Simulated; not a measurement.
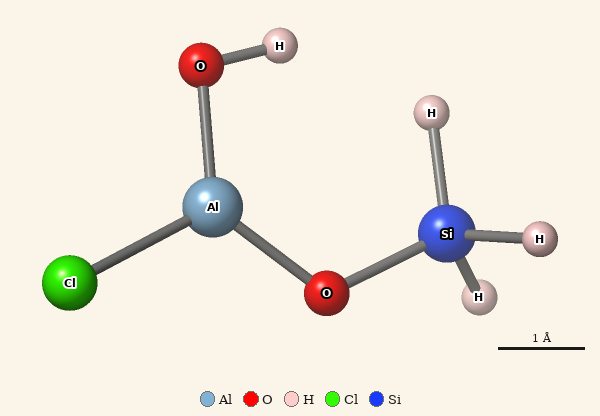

**Figure 1.** The input geometry (ball-and-stick view, seen at a tilt). Sticks mark near contacts. Bond lengths as drawn: Al–Cl 2.07 Å, Al–O 1.68 to 1.70 Å, H–O 1.03 Å, H–Si 1.45 to 1.47 Å and O–Si 1.70 Å.

**Run report: AlSiH₄ClO₂, molecular dynamics (part 1 of 2)**

The run: molecular dynamics of AlSiH₄ClO₂. Method and program: RKS LDA/STO-3G.

It belongs to a series of runs on one base structure; here: dynamics from the start.

Input
```yaml
crystal:
  periodic: [false, false, false]
  atoms:
    - { symbol: Al, position_ang: [-0.00739, -0.072545, -0.109365] }
    - { symbol: O, position_ang: [0.004982, -0.53478, 1.523384] }
    - { symbol: H, position_ang: [-0.898924, -1.012445, 1.649351] }
    - { symbol: Cl, position_ang: [1.670327, 0.919642, -0.793467] }
    - { symbol: O, position_ang: [-1.224576, -0.339944, -1.240125] }
    - { symbol: Si, position_ang: [-2.634295, -1.123627, -0.709235] }
    - { symbol: H, position_ang: [-2.555447, -1.569457, 0.684334] }
    - { symbol: H, position_ang: [-3.766629, -0.217076, -0.821939] }
    - { symbol: H, position_ang: [-2.870648, -2.291467, -1.542738] }
basis:
  gaussian: { orbitals: STO-3G }
hamiltonian:
  xc: lda
md:
  timestep: 0.5
  n_steps: 150
  ensemble: nvt_langevin
  temperature: 400.0
  initial_velocities: maxwell_boltzmann
  seed: 214181
  friction: 0.005
```

Launched with:
```bash
dft run input.yaml --threads 1 --pin off --max-ram 2048MiB --backend cpu --events-out ev --progress --plain --runs-dir out
```

What the program printed
```
Engine: dft, x86_64-unknown-linux-gnu
Functional definition: SPW92
  exchange = slater_x
  correlation = pw_c
540 factors; integrals over basis functions are off by at most 1.4e-5 eV
mean field evaluation 1: about -30656.6391 eV, gradient 4.2e1 eV
mean field evaluation 2: about -30638.7411 eV, gradient 9.0e1 eV
mean field evaluation 4: about -30662.6697 eV, gradient 3.5e0 eV
mean field evaluation 8: about -30662.6638 eV, gradient 3.5e-1 eV
mean field evaluation 16: about -30662.6642 eV, gradient 2.7e-5 eV
mean field -30662.66423574 eV, -1126.8321267630 hartree, gradient 2.7e-5 eV, S^2 0.000000; 0 other end points of the search recorded, 0 dependent functions left out
the calculation of the forces begins
reference -30662.66425633 eV, -1126.8321275199 hartree; 32, 32 occupied and 9, 9 virtual orbitals, 540 factors
md step     0: t =     0.00 fs  T =   355.6 K  F+E_penalty+E_count = -30662.66423574 eV  E_kin = 0.413632 eV  (24 SCF iters)
these checks for a lower state are left out or cut short: starts, cluster_reference, orbital_swaps, neighbouring_geometries, increment
540 factors; integrals over basis functions are off by at most 1.4e-5 eV
mean field -30662.66181785 eV, -1126.8320379072 hartree, gradient 1.4e-5 eV, S^2 0.000000; 0 other end points of the search recorded, 0 dependent functions left out
the calculation of the forces begins
reference -30662.66183844 eV, -1126.8320386638 hartree; 32, 32 occupied and 9, 9 virtual orbitals, 540 factors
md step     1: t =     0.50 fs  T =   359.1 K  F+E_penalty+E_count = -30662.66181785 eV  E_kin = 0.417782 eV  (26 SCF iters)
[... from here on the SCF iterations and repeated set-up lines of each step are left out, up to the last step ...]
md step     2: t =     1.00 fs  T =   359.2 K  F+E_penalty+E_count = -30662.65515650 eV  E_kin = 0.417927 eV  (22 SCF iters)
md step     3: t =     1.50 fs  T =   358.3 K  F+E_penalty+E_count = -30662.64561563 eV  E_kin = 0.416793 eV  (21 SCF iters)
md step     4: t =     2.00 fs  T =   352.5 K  F+E_penalty+E_count = -30662.63443469 eV  E_kin = 0.410109 eV  (21 SCF iters)
md step     5: t =     2.50 fs  T =   347.3 K  F+E_penalty+E_count = -30662.62266737 eV  E_kin = 0.404046 eV  (21 SCF iters)
md step     6: t =     3.00 fs  T =   344.5 K  F+E_penalty+E_count = -30662.61117885 eV  E_kin = 0.400783 eV  (21 SCF iters)
md step     7: t =     3.50 fs  T =   339.8 K  F+E_penalty+E_count = -30662.60084061 eV  E_kin = 0.395297 eV  (21 SCF iters)
md step     8: t =     4.00 fs  T =   335.2 K  F+E_penalty+E_count = -30662.59124894 eV  E_kin = 0.389986 eV  (21 SCF iters)
md step     9: t =     4.50 fs  T =   357.7 K  F+E_penalty+E_count = -30662.58148211 eV  E_kin = 0.416097 eV  (20 SCF iters)
md step    10: t =     5.00 fs  T =   328.7 K  F+E_penalty+E_count = -30662.57152899 eV  E_kin = 0.382385 eV  (21 SCF iters)
md step    11: t =     5.50 fs  T =   301.6 K  F+E_penalty+E_count = -30662.56146291 eV  E_kin = 0.350891 eV  (21 SCF iters)
md step    12: t =     6.00 fs  T =   295.6 K  F+E_penalty+E_count = -30662.55089131 eV  E_kin = 0.343847 eV  (21 SCF iters)
md step    13: t =     6.50 fs  T =   283.2 K  F+E_penalty+E_count = -30662.54020035 eV  E_kin = 0.329458 eV  (21 SCF iters)
md step    14: t =     7.00 fs  T =   284.1 K  F+E_penalty+E_count = -30662.53009757 eV  E_kin = 0.330526 eV  (21 SCF iters)
md step    15: t =     7.50 fs  T =   273.7 K  F+E_penalty+E_count = -30662.52220731 eV  E_kin = 0.318463 eV  (21 SCF iters)
md step    16: t =     8.00 fs  T =   250.1 K  F+E_penalty+E_count = -30662.51676887 eV  E_kin = 0.290980 eV  (21 SCF iters)
md step    17: t =     8.50 fs  T =   237.4 K  F+E_penalty+E_count = -30662.51376402 eV  E_kin = 0.276194 eV  (21 SCF iters)
md step    18: t =     9.00 fs  T =   241.9 K  F+E_penalty+E_count = -30662.51384788 eV  E_kin = 0.281372 eV  (21 SCF iters)
md step    19: t =     9.50 fs  T =   247.5 K  F+E_penalty+E_count = -30662.51742625 eV  E_kin = 0.287959 eV  (20 SCF iters)
md step    20: t =    10.00 fs  T =   246.1 K  F+E_penalty+E_count = -30662.52381709 eV  E_kin = 0.286266 eV  (21 SCF iters)
md step    21: t =    10.50 fs  T =   253.2 K  F+E_penalty+E_count = -30662.53317987 eV  E_kin = 0.294527 eV  (21 SCF iters)
md step    22: t =    11.00 fs  T =   254.4 K  F+E_penalty+E_count = -30662.54499565 eV  E_kin = 0.295988 eV  (25 SCF iters)
md step    23: t =    11.50 fs  T =   283.2 K  F+E_penalty+E_count = -30662.55829270 eV  E_kin = 0.329437 eV  (21 SCF iters)
md step    24: t =    12.00 fs  T =   302.2 K  F+E_penalty+E_count = -30662.57290309 eV  E_kin = 0.351539 eV  (21 SCF iters)
md step    25: t =    12.50 fs  T =   310.8 K  F+E_penalty+E_count = -30662.58722825 eV  E_kin = 0.361553 eV  (21 SCF iters)
md step    26: t =    13.00 fs  T =   306.6 K  F+E_penalty+E_count = -30662.59907090 eV  E_kin = 0.356726 eV  (21 SCF iters)
md step    27: t =    13.50 fs  T =   328.2 K  F+E_penalty+E_count = -30662.60693005 eV  E_kin = 0.381757 eV  (21 SCF iters)
md step    28: t =    14.00 fs  T =   333.5 K  F+E_penalty+E_count = -30662.61054642 eV  E_kin = 0.388022 eV  (21 SCF iters)
md step    29: t =    14.50 fs  T =   333.4 K  F+E_penalty+E_count = -30662.61021326 eV  E_kin = 0.387913 eV  (22 SCF iters)
md step    30: t =    15.00 fs  T =   323.1 K  F+E_penalty+E_count = -30662.60706499 eV  E_kin = 0.375894 eV  (22 SCF iters)
md step    31: t =    15.50 fs  T =   300.9 K  F+E_penalty+E_count = -30662.60252140 eV  E_kin = 0.350088 eV  (22 SCF iters)
md step    32: t =    16.00 fs  T =   307.7 K  F+E_penalty+E_count = -30662.59824392 eV  E_kin = 0.357905 eV  (21 SCF iters)
md step    33: t =    16.50 fs  T =   313.3 K  F+E_penalty+E_count = -30662.59543190 eV  E_kin = 0.364484 eV  (21 SCF iters)
md step    34: t =    17.00 fs  T =   306.4 K  F+E_penalty+E_count = -30662.59358673 eV  E_kin = 0.356468 eV  (22 SCF iters)
md step    35: t =    17.50 fs  T =   307.6 K  F+E_penalty+E_count = -30662.59264936 eV  E_kin = 0.357818 eV  (22 SCF iters)
md step    36: t =    18.00 fs  T =   320.3 K  F+E_penalty+E_count = -30662.59300582 eV  E_kin = 0.372575 eV  (20 SCF iters)
md step    37: t =    18.50 fs  T =   313.2 K  F+E_penalty+E_count = -30662.59316473 eV  E_kin = 0.364389 eV  (20 SCF iters)
md step    38: t =    19.00 fs  T =   320.9 K  F+E_penalty+E_count = -30662.59033855 eV  E_kin = 0.373354 eV  (20 SCF iters)
md step    39: t =    19.50 fs  T =   302.4 K  F+E_penalty+E_count = -30662.58365497 eV  E_kin = 0.351814 eV  (20 SCF iters)
md step    40: t =    20.00 fs  T =   277.9 K  F+E_penalty+E_count = -30662.57330753 eV  E_kin = 0.323280 eV  (20 SCF iters)
md step    41: t =    20.50 fs  T =   268.5 K  F+E_penalty+E_count = -30662.56028669 eV  E_kin = 0.312322 eV  (21 SCF iters)
md step    42: t =    21.00 fs  T =   262.0 K  F+E_penalty+E_count = -30662.54639324 eV  E_kin = 0.304787 eV  (21 SCF iters)
md step    43: t =    21.50 fs  T =   238.2 K  F+E_penalty+E_count = -30662.53270251 eV  E_kin = 0.277071 eV  (21 SCF iters)
md step    44: t =    22.00 fs  T =   238.2 K  F+E_penalty+E_count = -30662.52168598 eV  E_kin = 0.277101 eV  (21 SCF iters)
md step    45: t =    22.50 fs  T =   234.0 K  F+E_penalty+E_count = -30662.51484811 eV  E_kin = 0.272236 eV  (21 SCF iters)
md step    46: t =    23.00 fs  T =   240.8 K  F+E_penalty+E_count = -30662.51201361 eV  E_kin = 0.280162 eV  (25 SCF iters)
md step    47: t =    23.50 fs  T =   245.0 K  F+E_penalty+E_count = -30662.51272636 eV  E_kin = 0.284971 eV  (21 SCF iters)
md step    48: t =    24.00 fs  T =   250.9 K  F+E_penalty+E_count = -30662.51728394 eV  E_kin = 0.291833 eV  (22 SCF iters)
md step    49: t =    24.50 fs  T =   252.6 K  F+E_penalty+E_count = -30662.52492019 eV  E_kin = 0.293810 eV  (22 SCF iters)
md step    50: t =    25.00 fs  T =   269.5 K  F+E_penalty+E_count = -30662.53342971 eV  E_kin = 0.313544 eV  (22 SCF iters)
md step    51: t =    25.50 fs  T =   281.4 K  F+E_penalty+E_count = -30662.54090004 eV  E_kin = 0.327325 eV  (22 SCF iters)
md step    52: t =    26.00 fs  T =   307.5 K  F+E_penalty+E_count = -30662.54685732 eV  E_kin = 0.357746 eV  (22 SCF iters)
md step    53: t =    26.50 fs  T =   310.6 K  F+E_penalty+E_count = -30662.54994254 eV  E_kin = 0.361316 eV  (27 SCF iters)
md step    54: t =    27.00 fs  T =   314.9 K  F+E_penalty+E_count = -30662.54977685 eV  E_kin = 0.366365 eV  (27 SCF iters)
md step    55: t =    27.50 fs  T =   316.3 K  F+E_penalty+E_count = -30662.54688915 eV  E_kin = 0.368007 eV  (27 SCF iters)
md step    56: t =    28.00 fs  T =   304.1 K  F+E_penalty+E_count = -30662.54201774 eV  E_kin = 0.353805 eV  (27 SCF iters)
md step    57: t =    28.50 fs  T =   295.8 K  F+E_penalty+E_count = -30662.53782489 eV  E_kin = 0.344067 eV  (27 SCF iters)
md step    58: t =    29.00 fs  T =   273.4 K  F+E_penalty+E_count = -30662.53683402 eV  E_kin = 0.318092 eV  (22 SCF iters)
md step    59: t =    29.50 fs  T =   295.4 K  F+E_penalty+E_count = -30662.54103490 eV  E_kin = 0.343617 eV  (22 SCF iters)
md step    60: t =    30.00 fs  T =   286.1 K  F+E_penalty+E_count = -30662.55111807 eV  E_kin = 0.332808 eV  (21 SCF iters)
md step    61: t =    30.50 fs  T =   299.8 K  F+E_penalty+E_count = -30662.56473801 eV  E_kin = 0.348765 eV  (26 SCF iters)
md step    62: t =    31.00 fs  T =   309.2 K  F+E_penalty+E_count = -30662.57892966 eV  E_kin = 0.359725 eV  (26 SCF iters)
md step    63: t =    31.50 fs  T =   311.8 K  F+E_penalty+E_count = -30662.59015806 eV  E_kin = 0.362698 eV  (26 SCF iters)
md step    64: t =    32.00 fs  T =   319.3 K  F+E_penalty+E_count = -30662.59561850 eV  E_kin = 0.371486 eV  (26 SCF iters)
md step    65: t =    32.50 fs  T =   306.3 K  F+E_penalty+E_count = -30662.59378939 eV  E_kin = 0.356382 eV  (26 SCF iters)
md step    66: t =    33.00 fs  T =   311.4 K  F+E_penalty+E_count = -30662.58438174 eV  E_kin = 0.362257 eV  (26 SCF iters)
md step    67: t =    33.50 fs  T =   306.7 K  F+E_penalty+E_count = -30662.56795509 eV  E_kin = 0.356845 eV  (25 SCF iters)
md step    68: t =    34.00 fs  T =   272.8 K  F+E_penalty+E_count = -30662.54748739 eV  E_kin = 0.317359 eV  (26 SCF iters)
md step    69: t =    34.50 fs  T =   248.4 K  F+E_penalty+E_count = -30662.52777471 eV  E_kin = 0.289019 eV  (22 SCF iters)
md step    70: t =    35.00 fs  T =   234.4 K  F+E_penalty+E_count = -30662.51234742 eV  E_kin = 0.272662 eV  (22 SCF iters)
md step    71: t =    35.50 fs  T =   216.8 K  F+E_penalty+E_count = -30662.50300758 eV  E_kin = 0.252200 eV  (22 SCF iters)
md step    72: t =    36.00 fs  T =   219.6 K  F+E_penalty+E_count = -30662.50009726 eV  E_kin = 0.255500 eV  (22 SCF iters)
md step    73: t =    36.50 fs  T =   228.6 K  F+E_penalty+E_count = -30662.50158676 eV  E_kin = 0.265942 eV  (22 SCF iters)
md step    74: t =    37.00 fs  T =   241.5 K  F+E_penalty+E_count = -30662.50594437 eV  E_kin = 0.280974 eV  (21 SCF iters)
md step    75: t =    37.50 fs  T =   234.2 K  F+E_penalty+E_count = -30662.51194449 eV  E_kin = 0.272398 eV  (21 SCF iters)
md step    76: t =    38.00 fs  T =   229.7 K  F+E_penalty+E_count = -30662.51857808 eV  E_kin = 0.267240 eV  (20 SCF iters)
md step    77: t =    38.50 fs  T =   234.5 K  F+E_penalty+E_count = -30662.52428544 eV  E_kin = 0.272797 eV  (21 SCF iters)
md step    78: t =    39.00 fs  T =   230.9 K  F+E_penalty+E_count = -30662.52669950 eV  E_kin = 0.268575 eV  (22 SCF iters)
md step    79: t =    39.50 fs  T =   229.7 K  F+E_penalty+E_count = -30662.52561158 eV  E_kin = 0.267169 eV  (22 SCF iters)
md step    80: t =    40.00 fs  T =   223.7 K  F+E_penalty+E_count = -30662.52170047 eV  E_kin = 0.260196 eV  (22 SCF iters)
md step    81: t =    40.50 fs  T =   222.4 K  F+E_penalty+E_count = -30662.51545861 eV  E_kin = 0.258761 eV  (22 SCF iters)
md step    82: t =    41.00 fs  T =   230.3 K  F+E_penalty+E_count = -30662.50790681 eV  E_kin = 0.267868 eV  (22 SCF iters)
md step    83: t =    41.50 fs  T =   230.5 K  F+E_penalty+E_count = -30662.50230827 eV  E_kin = 0.268198 eV  (22 SCF iters)
md step    84: t =    42.00 fs  T =   236.4 K  F+E_penalty+E_count = -30662.50330655 eV  E_kin = 0.275037 eV  (22 SCF iters)
md step    85: t =    42.50 fs  T =   226.4 K  F+E_penalty+E_count = -30662.51236364 eV  E_kin = 0.263340 eV  (22 SCF iters)
md step    86: t =    43.00 fs  T =   228.7 K  F+E_penalty+E_count = -30662.52716064 eV  E_kin = 0.266080 eV  (22 SCF iters)
md step    87: t =    43.50 fs  T =   259.0 K  F+E_penalty+E_count = -30662.54565308 eV  E_kin = 0.301304 eV  (22 SCF iters)
md step    88: t =    44.00 fs  T =   273.7 K  F+E_penalty+E_count = -30662.56548367 eV  E_kin = 0.318380 eV  (27 SCF iters)
md step    89: t =    44.50 fs  T =   279.1 K  F+E_penalty+E_count = -30662.58355559 eV  E_kin = 0.324688 eV  (27 SCF iters)
md step    90: t =    45.00 fs  T =   287.7 K  F+E_penalty+E_count = -30662.59642513 eV  E_kin = 0.334638 eV  (25 SCF iters)
md step    91: t =    45.50 fs  T =   297.9 K  F+E_penalty+E_count = -30662.60156617 eV  E_kin = 0.346542 eV  (26 SCF iters)
md step    92: t =    46.00 fs  T =   296.3 K  F+E_penalty+E_count = -30662.59823096 eV  E_kin = 0.344663 eV  (26 SCF iters)
md step    93: t =    46.50 fs  T =   265.5 K  F+E_penalty+E_count = -30662.58846457 eV  E_kin = 0.308914 eV  (26 SCF iters)
md step    94: t =    47.00 fs  T =   250.6 K  F+E_penalty+E_count = -30662.57593166 eV  E_kin = 0.291482 eV  (27 SCF iters)
md step    95: t =    47.50 fs  T =   240.3 K  F+E_penalty+E_count = -30662.56422105 eV  E_kin = 0.279543 eV  (27 SCF iters)
md step    96: t =    48.00 fs  T =   235.8 K  F+E_penalty+E_count = -30662.55609524 eV  E_kin = 0.274287 eV  (22 SCF iters)
md step    97: t =    48.50 fs  T =   231.5 K  F+E_penalty+E_count = -30662.55170782 eV  E_kin = 0.269298 eV  (22 SCF iters)
md step    98: t =    49.00 fs  T =   244.9 K  F+E_penalty+E_count = -30662.55116882 eV  E_kin = 0.284931 eV  (22 SCF iters)
md step    99: t =    49.50 fs  T =   243.8 K  F+E_penalty+E_count = -30662.55442683 eV  E_kin = 0.283578 eV  (27 SCF iters)
md step   100: t =    50.00 fs  T =   256.3 K  F+E_penalty+E_count = -30662.55932557 eV  E_kin = 0.298179 eV  (27 SCF iters)
md step   101: t =    50.50 fs  T =   254.7 K  F+E_penalty+E_count = -30662.56199591 eV  E_kin = 0.296276 eV  (27 SCF iters)
md step   102: t =    51.00 fs  T =   254.7 K  F+E_penalty+E_count = -30662.56034458 eV  E_kin = 0.296289 eV  (27 SCF iters)
md step   103: t =    51.50 fs  T =   265.3 K  F+E_penalty+E_count = -30662.55281617 eV  E_kin = 0.308638 eV  (27 SCF iters)
md step   104: t =    52.00 fs  T =   234.0 K  F+E_penalty+E_count = -30662.53907910 eV  E_kin = 0.272227 eV  (27 SCF iters)
md step   105: t =    52.50 fs  T =   222.9 K  F+E_penalty+E_count = -30662.52111377 eV  E_kin = 0.259310 eV  (21 SCF iters)
md step   106: t =    53.00 fs  T =   223.1 K  F+E_penalty+E_count = -30662.50137915 eV  E_kin = 0.259548 eV  (21 SCF iters)
md step   107: t =    53.50 fs  T =   194.4 K  F+E_penalty+E_count = -30662.48306178 eV  E_kin = 0.226178 eV  (21 SCF iters)
md step   108: t =    54.00 fs  T =   189.5 K  F+E_penalty+E_count = -30662.46932664 eV  E_kin = 0.220445 eV  (21 SCF iters)
md step   109: t =    54.50 fs  T =   167.3 K  F+E_penalty+E_count = -30662.46220245 eV  E_kin = 0.194628 eV  (22 SCF iters)
md step   110: t =    55.00 fs  T =   158.6 K  F+E_penalty+E_count = -30662.46302335 eV  E_kin = 0.184502 eV  (22 SCF iters)
md step   111: t =    55.50 fs  T =   161.8 K  F+E_penalty+E_count = -30662.47084995 eV  E_kin = 0.188214 eV  (24 SCF iters)
md step   112: t =    56.00 fs  T =   169.6 K  F+E_penalty+E_count = -30662.48341878 eV  E_kin = 0.197345 eV  (22 SCF iters)
md step   113: t =    56.50 fs  T =   184.2 K  F+E_penalty+E_count = -30662.49865668 eV  E_kin = 0.214282 eV  (22 SCF iters)
md step   114: t =    57.00 fs  T =   196.3 K  F+E_penalty+E_count = -30662.51404383 eV  E_kin = 0.228308 eV  (22 SCF iters)
md step   115: t =    57.50 fs  T =   219.7 K  F+E_penalty+E_count = -30662.52719885 eV  E_kin = 0.255565 eV  (22 SCF iters)
md step   116: t =    58.00 fs  T =   209.3 K  F+E_penalty+E_count = -30662.53645446 eV  E_kin = 0.243485 eV  (22 SCF iters)
md step   117: t =    58.50 fs  T =   200.8 K  F+E_penalty+E_count = -30662.54176259 eV  E_kin = 0.233561 eV  (22 SCF iters)
md step   118: t =    59.00 fs  T =   204.3 K  F+E_penalty+E_count = -30662.54328236 eV  E_kin = 0.237620 eV  (22 SCF iters)
md step   119: t =    59.50 fs  T =   212.8 K  F+E_penalty+E_count = -30662.54158661 eV  E_kin = 0.247519 eV  (21 SCF iters)
md step   120: t =    60.00 fs  T =   202.6 K  F+E_penalty+E_count = -30662.53753544 eV  E_kin = 0.235720 eV  (21 SCF iters)
md step   121: t =    60.50 fs  T =   191.9 K  F+E_penalty+E_count = -30662.53342207 eV  E_kin = 0.223295 eV  (22 SCF iters)
md step   122: t =    61.00 fs  T =   191.6 K  F+E_penalty+E_count = -30662.53304074 eV  E_kin = 0.222909 eV  (22 SCF iters)
md step   123: t =    61.50 fs  T =   192.7 K  F+E_penalty+E_count = -30662.53702228 eV  E_kin = 0.224203 eV  (22 SCF iters)
md step   124: t =    62.00 fs  T =   193.2 K  F+E_penalty+E_count = -30662.54473408 eV  E_kin = 0.224706 eV  (22 SCF iters)
md step   125: t =    62.50 fs  T =   218.2 K  F+E_penalty+E_count = -30662.55565381 eV  E_kin = 0.253887 eV  (21 SCF iters)
md step   126: t =    63.00 fs  T =   229.0 K  F+E_penalty+E_count = -30662.56649033 eV  E_kin = 0.266401 eV  (26 SCF iters)
md step   127: t =    63.50 fs  T =   239.6 K  F+E_penalty+E_count = -30662.57437256 eV  E_kin = 0.278754 eV  (26 SCF iters)
md step   128: t =    64.00 fs  T =   229.1 K  F+E_penalty+E_count = -30662.57798633 eV  E_kin = 0.266538 eV  (27 SCF iters)
md step   129: t =    64.50 fs  T =   225.5 K  F+E_penalty+E_count = -30662.57628779 eV  E_kin = 0.262288 eV  (27 SCF iters)
md step   130: t =    65.00 fs  T =   227.0 K  F+E_penalty+E_count = -30662.56876365 eV  E_kin = 0.264022 eV  (27 SCF iters)
md step   131: t =    65.50 fs  T =   217.6 K  F+E_penalty+E_count = -30662.55615284 eV  E_kin = 0.253106 eV  (22 SCF iters)
md step   132: t =    66.00 fs  T =   214.6 K  F+E_penalty+E_count = -30662.53960484 eV  E_kin = 0.249630 eV  (25 SCF iters)
md step   133: t =    66.50 fs  T =   207.7 K  F+E_penalty+E_count = -30662.52110504 eV  E_kin = 0.241588 eV  (22 SCF iters)
md step   134: t =    67.00 fs  T =   194.9 K  F+E_penalty+E_count = -30662.50411285 eV  E_kin = 0.226727 eV  (22 SCF iters)
md step   135: t =    67.50 fs  T =   189.3 K  F+E_penalty+E_count = -30662.49117426 eV  E_kin = 0.220263 eV  (22 SCF iters)
md step   136: t =    68.00 fs  T =   184.3 K  F+E_penalty+E_count = -30662.48412084 eV  E_kin = 0.214436 eV  (22 SCF iters)
md step   137: t =    68.50 fs  T =   185.9 K  F+E_penalty+E_count = -30662.48368451 eV  E_kin = 0.216220 eV  (22 SCF iters)
md step   138: t =    69.00 fs  T =   191.5 K  F+E_penalty+E_count = -30662.48774146 eV  E_kin = 0.222779 eV  (21 SCF iters)
md step   139: t =    69.50 fs  T =   202.3 K  F+E_penalty+E_count = -30662.49472352 eV  E_kin = 0.235336 eV  (21 SCF iters)
md step   140: t =    70.00 fs  T =   199.2 K  F+E_penalty+E_count = -30662.50236277 eV  E_kin = 0.231787 eV  (21 SCF iters)
md step   141: t =    70.50 fs  T =   213.0 K  F+E_penalty+E_count = -30662.50926843 eV  E_kin = 0.247767 eV  (21 SCF iters)
md step   142: t =    71.00 fs  T =   221.4 K  F+E_penalty+E_count = -30662.51385309 eV  E_kin = 0.257573 eV  (21 SCF iters)
md step   143: t =    71.50 fs  T =   202.8 K  F+E_penalty+E_count = -30662.51377067 eV  E_kin = 0.235904 eV  (21 SCF iters)
md step   144: t =    72.00 fs  T =   198.5 K  F+E_penalty+E_count = -30662.50948647 eV  E_kin = 0.230966 eV  (21 SCF iters)
md step   145: t =    72.50 fs  T =   201.2 K  F+E_penalty+E_count = -30662.50204427 eV  E_kin = 0.234025 eV  (22 SCF iters)
md step   146: t =    73.00 fs  T =   199.9 K  F+E_penalty+E_count = -30662.49433331 eV  E_kin = 0.232572 eV  (22 SCF iters)
md step   147: t =    73.50 fs  T =   202.5 K  F+E_penalty+E_count = -30662.48923273 eV  E_kin = 0.235599 eV  (22 SCF iters)
md step   148: t =    74.00 fs  T =   191.5 K  F+E_penalty+E_count = -30662.48799727 eV  E_kin = 0.222773 eV  (22 SCF iters)
```

The LDA/STO-3G dynamics run behind this (9 atoms in its input) took 2.8 min on one thread of Intel Xeon Platinum 8375C (Ice Lake), with a peak memory of 0.1 GiB. The host was shared with other jobs. The program was a development build.
